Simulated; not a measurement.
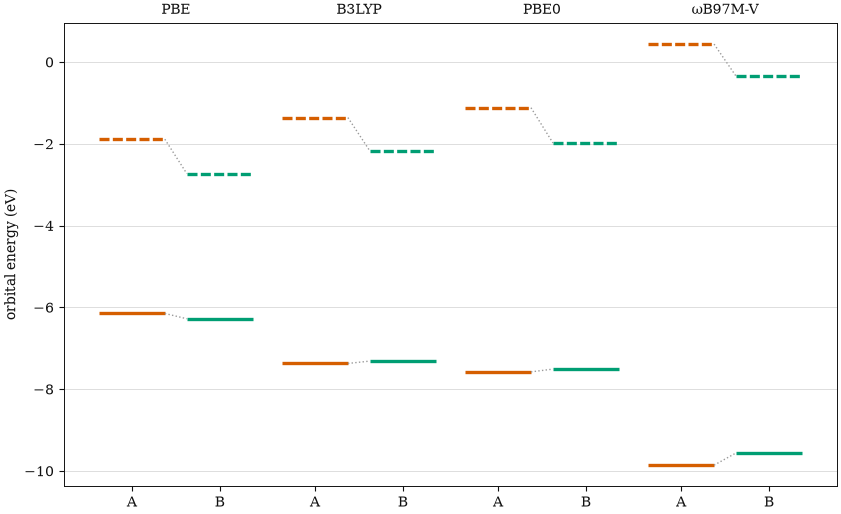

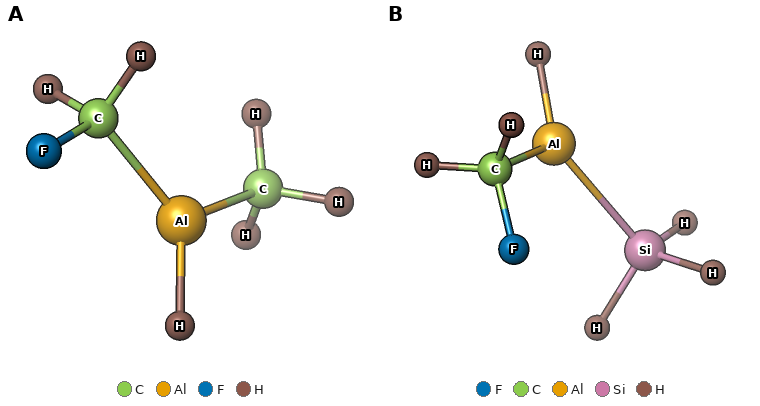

One change: A, C₂H₆AlF (SMILES [CH3][AlH][CH2]F), becomes B, CH₆AlFSi (SMILES F[CH2][AlH][SiH3]). CH₃ on Al is replaced by SiH₃. HOMO (solid) and LUMO (dashed) computed in def2-TZVPP at PBE0-D4/def2-TZVP geometries, both minima by their frequencies, gas phase. Empty levels above zero depend strongly on the basis.

> What does the change do to HOMO and LUMO?

PBE: the HOMO falls by 0.13 eV, the LUMO falls by 0.84 eV, and the separation goes from 4.26 to 3.55 eV. B3LYP: the HOMO rises by 0.06 eV, the LUMO falls by 0.82 eV, and the separation goes from 6.01 to 5.14 eV. PBE0: the HOMO rises by 0.07 eV, the LUMO falls by 0.86 eV, and the separation goes from 6.46 to 5.53 eV. ωB97M-V: the HOMO rises by 0.30 eV, the LUMO falls by 0.78 eV, and the separation goes from 10.30 to 9.22 eV.

> Do the functionals agree on the effect?

Not on every direction; the HOMO shift lies between −0.13 and 0.30 eV and the LUMO shift between −0.86 and −0.78 eV, while the separations themselves differ by up to 6.0 eV between functionals.

Caveats: one conformer of each flexible molecule.
